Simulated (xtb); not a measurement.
**Geometry relaxation of CH4BF2Ga (part 1 of 2)**

CH4BF2Ga, SMILES B[C](F)(F)[GaH2], computed with GFN2-xTB (xtb 6.7.1).

The geometry comes from this level: GFN2-xTB.

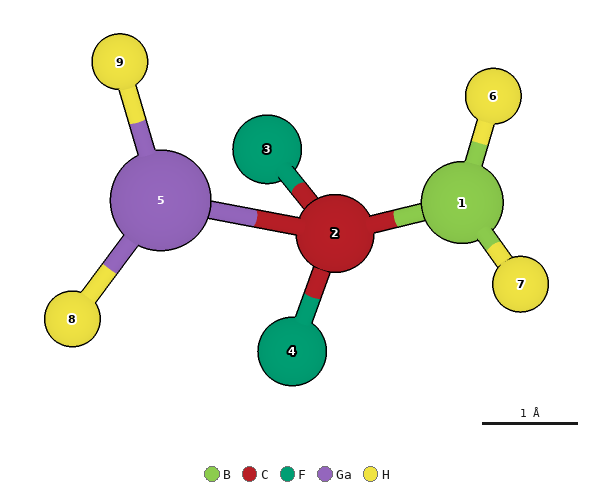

*The input geometry (ball-and-stick view, seen at a tilt; atoms are numbered from 1 in the order of the input). Sticks mark near contacts.*

Bond lengths as drawn: B–C 1.48 Å, B–H 1.17 Å, C–F 1.39 to 1.46 Å, C–Ga 2.07 Å and Ga–H 1.56 Å.

Input file (coord)
```
$coord
      1.193191972350      2.568893693816     -1.465936143917  b
      0.358915682850     -0.078744887613     -1.058189938007  c
     -2.197430229499     -0.943181206062     -1.631608433263  f
      1.742308589644     -2.261302972511     -1.509305358477  f
     -0.977120687260     -1.636370543097      2.278216021326  ga
     -0.350393018028      4.140087582875     -1.555811518404  h
      3.357060665875      2.986712139971     -1.455315883097  h
      0.285424233863     -4.231795991703      2.854601386598  h
     -3.411938312534     -0.544278918415      3.543368764502  h
$end
```

Launch command:
```bash
xtb coord --gfn 2 -o tight > run.log
```

Log
```
* xtb version 6.7.1
   ID    Z sym.   atoms
    1    5 b      1
    2    6 c      2
    3    9 f      3, 4
    4   31 ga     5
    5    1 h      6-9

           -------------------------------------------------
          |                Calculation Setup                |
           -------------------------------------------------

          program call               : xtb coord --gfn 2 -o tight
          coordinate file            : coord
          omp threads                :                     1

           -------------------------------------------------
          |                 G F N 2 - x T B                 |
           -------------------------------------------------

      * Hamiltonian:
        H0-scaling (s, p, d)           1.850000    2.230000    2.230000
        zeta-weighting                 0.500000
      * Dispersion:
        s8                             2.700000
        a1                             0.520000
        a2                             5.000000
        s9                             5.000000
      * Repulsion:
        kExp                           1.500000    1.000000
        rExp                           1.000000
      * Coulomb:
        alpha                          2.000000
        third order                    shell-resolved
        anisotropic                    true
        a3                             3.000000
        a5                             4.000000
        cn-shift                       1.200000
        cn-exp                         4.000000
        max-rad                        5.000000

          ...................................................
          :                      SETUP                      :
          :.................................................:
          :  # basis functions                  30          :
          :  # atomic orbitals                  29          :
          :  # shells                           15          :
          :  # electrons                        28          :
          :  max. iterations                   250          :
          :  Hamiltonian                  GFN2-xTB          :
          :  restarted?                      false          :
          :  GBSA solvation                  false          :
          :  PC potential                    false          :
          :  electronic temp.          300.0000000     K    :
          :  accuracy                    1.0000000          :
          :  -> integral cutoff          0.2500000E+02      :
          :  -> integral neglect         0.1000000E-07      :
          :  -> SCF convergence          0.1000000E-05 Eh   :
          :  -> wf. convergence          0.1000000E-03 e    :
          :  Broyden damping             0.4000000          :
          :  net charge                          0          :
          :  unpaired electrons                  0          :
          ...................................................

 iter      E             dE          RMSdq      gap      omega  full diag
   1    -15.9462626 -0.159463E+02  0.136E+01    3.14       0.0  T
   2    -16.0723244 -0.126062E+00  0.971E+00    3.32       1.0  T
   3    -16.0914077 -0.190833E-01  0.561E+00    3.59       1.0  T
   4    -16.0885167  0.289101E-02  0.162E+00    3.27       1.0  T
   5    -16.1114779 -0.229612E-01  0.980E-01    3.72       1.0  T
   6    -16.1127223 -0.124438E-02  0.555E-01    3.63       1.0  T
   7    -16.1138031 -0.108078E-02  0.118E-01    3.59       1.0  T
   8    -16.1138111 -0.801440E-05  0.371E-02    3.58       1.0  T
   9    -16.1138130 -0.193457E-05  0.788E-03    3.58       4.2  T
  10    -16.1138131 -0.750424E-07  0.239E-03    3.58      14.0  T
  11    -16.1138131 -0.219068E-07  0.622E-04    3.58      53.6  T
  12    -16.1138131  0.315584E-09  0.426E-04    3.58      78.2  T

   *** convergence criteria satisfied after 12 iterations ***

         #    Occupation            Energy/Eh            Energy/eV
      -------------------------------------------------------------
         1        2.0000           -0.8506424             -23.1472
       ...           ...                  ...                  ...
         8        2.0000           -0.5273687             -14.3504
         9        2.0000           -0.5180649             -14.0973
        10        2.0000           -0.5102320             -13.8841
        11        2.0000           -0.4663072             -12.6889
        12        2.0000           -0.4437780             -12.0758
        13        2.0000           -0.4432098             -12.0604
        14        2.0000           -0.4023808             -10.9493 (HOMO)
        15                         -0.2706967              -7.3660 (LUMO)
        16                         -0.2169508              -5.9035
        17                         -0.1719654              -4.6794
        18                         -0.1218365              -3.3153
        19                         -0.0913856              -2.4867
       ...                                ...                  ...
        29                          1.1448509              31.1530
      -------------------------------------------------------------
                  HL-Gap            0.1316841 Eh            3.5833 eV
             Fermi-level           -0.3365387 Eh           -9.1577 eV

 SCC (total)                   0 d,  0 h,  0 min,  0.004 sec
 SCC setup                      ...        0 min,  0.000 sec (  1.768%)
 Dispersion                     ...        0 min,  0.000 sec (  0.769%)
 classical contributions        ...        0 min,  0.000 sec (  0.415%)
 integral evaluation            ...        0 min,  0.001 sec ( 15.953%)
 iterations                     ...        0 min,  0.002 sec ( 50.298%)
 molecular gradient             ...        0 min,  0.001 sec ( 29.240%)
 printout                       ...        0 min,  0.000 sec (  1.398%)

         :::::::::::::::::::::::::::::::::::::::::::::::::::::
         ::                     SUMMARY                     ::
         :::::::::::::::::::::::::::::::::::::::::::::::::::::
         :: total energy             -16.044414600705 Eh    ::
         :: gradient norm              0.000359658678 Eh/a0 ::
         :: HOMO-LUMO gap              3.583306451496 eV    ::
         ::.................................................::
         :: SCC energy               -16.113810303347 Eh    ::
         :: -> isotropic ES            0.047212005595 Eh    ::
         :: -> anisotropic ES          0.003862610065 Eh    ::
         :: -> anisotropic XC         -0.004259459626 Eh    ::
         :: -> dispersion             -0.004551962534 Eh    ::
         :: repulsion energy           0.069395702641 Eh    ::
         :: add. restraining           0.000000000000 Eh    ::
         :: total charge               0.000000000000 e     ::
         :::::::::::::::::::::::::::::::::::::::::::::::::::::

      -----------------------------------------------------------
     |                   =====================                   |
     |                        A N C O P T                        |
     |                   =====================                   |
     |               Approximate Normal Coordinate               |
     |                Rational Function Optimizer                |
      -----------------------------------------------------------
      -----------------------------------------------------------
     |                   =====================                   |
     |                        A N C O P T                        |
     |                   =====================                   |
     |               Approximate Normal Coordinate               |
     |                Rational Function Optimizer                |
      -----------------------------------------------------------

          ...................................................
          :                      SETUP                      :
          :.................................................:
          :   optimization level             tight          :
          :   max. optcycles                   200          :
          :   ANC micro-cycles                  20          :
          :   degrees of freedom                21          :
          :.................................................:
          :   RF solver                   davidson          :
          :   write xtbopt.log                true          :
          :   linear?                        false          :
          :   energy convergence         0.1000000E-05 Eh   :
          :   grad. convergence          0.8000000E-03 Eh/α :
          :   maxmium RF displ.          1.0000000          :
          :   Hlow (freq-cutoff)         0.1000000E-01      :
          :   Hmax (freq-cutoff)         5.0000000          :
          :   S6 in model hess.         20.0000000          :
          ...................................................

generating ANC from exact Hessian ...
Using Lindh-Hessian (1995)
 Shifting diagonal of input Hessian by    8.7121107168015386E-003
 Lowest  eigenvalues of input Hessian
    0.000000    0.000000    0.000000    0.000000    0.000000    0.000000
    0.010000    0.011431    0.013160    0.017677    0.018350    0.022527
    0.037608    0.046438    0.069137    0.073348    0.120585    0.144234
 Highest eigenvalues
    0.433548    0.450398    0.753273    0.931587    1.269584    1.515316

........................................................................
.............................. CYCLE    1 ..............................
........................................................................

 iter      E             dE          RMSdq      gap      omega  full diag
   1    -16.1138131 -0.161138E+02  0.774E-05    3.58       0.0  T
   2    -16.1138131 -0.994760E-11  0.678E-05    3.58     492.0  T
   3    -16.1138131 -0.120792E-10  0.378E-05    3.58     881.3  T
     SCC iter.                  ...        0 min,  0.001 sec
     gradient                   ...        0 min,  0.001 sec
 * total energy  :   -16.0444146 Eh     change       -0.7148273E-09 Eh
   gradient norm :     0.0003586 Eh/α   predicted     0.0000000E+00 (-100.00%)
   displ. norm   :     0.0125601 α      lambda       -0.1052589E-05
   maximum displ.:     0.0117448 α      in ANC's #1, #5, #2, ...

   *** GEOMETRY OPTIMIZATION CONVERGED AFTER 1 ITERATIONS ***

------------------------------------------------------------------------
 total energy gain   :        -0.0000000 Eh       -0.0000 kcal/mol
 total RMSD          :         0.0000000 a0        0.0000 Å
 total power (kW/mol):        -0.0000019 (step)   -0.0006 (real)
------------------------------------------------------------------------

 ANCopt (total)                0 d,  0 h,  0 min,  0.003 sec
 optimizer setup                ...        0 min,  0.000 sec (  1.596%)
 model hessian                  ...        0 min,  0.000 sec (  8.731%)
 ANC generation                 ...        0 min,  0.000 sec (  2.961%)
 coordinate transformation      ...        0 min,  0.000 sec (  0.348%)
 single point calculation       ...        0 min,  0.002 sec ( 77.248%)
 optimization log               ...        0 min,  0.000 sec (  1.455%)
 hessian update                 ...        0 min,  0.000 sec (  0.020%)
 rational function              ...        0 min,  0.000 sec (  3.768%)

================
 final structure:
================
$coord
        1.19319197235000        2.56889369381600       -1.46593614391700      b
        0.35891568285000       -0.07874488761300       -1.05818993800700      c
       -2.19743022949900       -0.94318120606200       -1.63160843326300      f
        1.74230858964400       -2.26130297251100       -1.50930535847700      f
       -0.97712068726000       -1.63637054309700        2.27821602132600      ga
       -0.35039301802800        4.14008758287500       -1.55581151840400      h
        3.35706066587500        2.98671213997100       -1.45531588309700      h
        0.28542423386300       -4.23179599170300        2.85460138659800      h
       -3.41193831253400       -0.54427891841500        3.54336876450200      h
$end

 Bond Distances (Angstroems)
```

Time and hardware: the xtb run behind this (9 atoms in its input) needed 0.04 s on one thread of Intel Xeon 6975P-C (Granite Rapids). The host was shared with other jobs.
